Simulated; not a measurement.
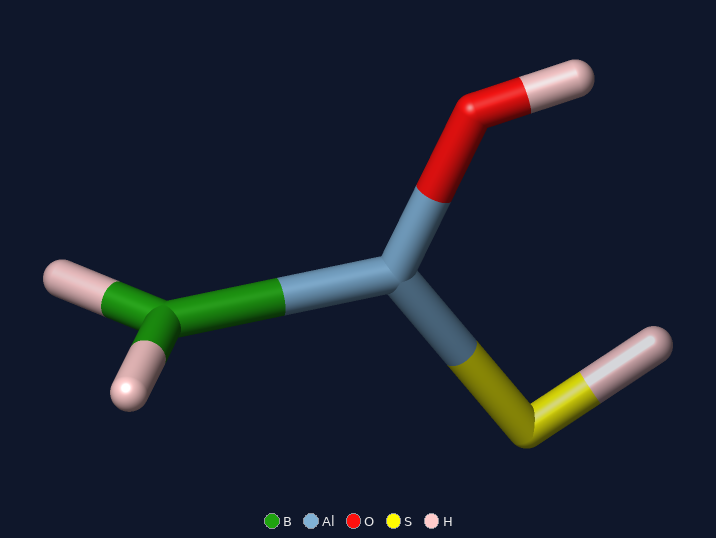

The computed structure is the end point of a PBE0-D4/def2-TZVP optimisation. No frequency run is at hand to confirm it as a minimum. Properties computed with RHF-CCSD(T), frozen core/def2-TZVPP.

**Give the T1 diagnostic at this level.**

0.012.

Timing: the CCSD(T)/def2-TZVPP run behind this (8 atoms in its input) took 77 s of wall time on 2 threads of Arm Neoverse V1. The host was shared, so the time is rough. The program was a development build.
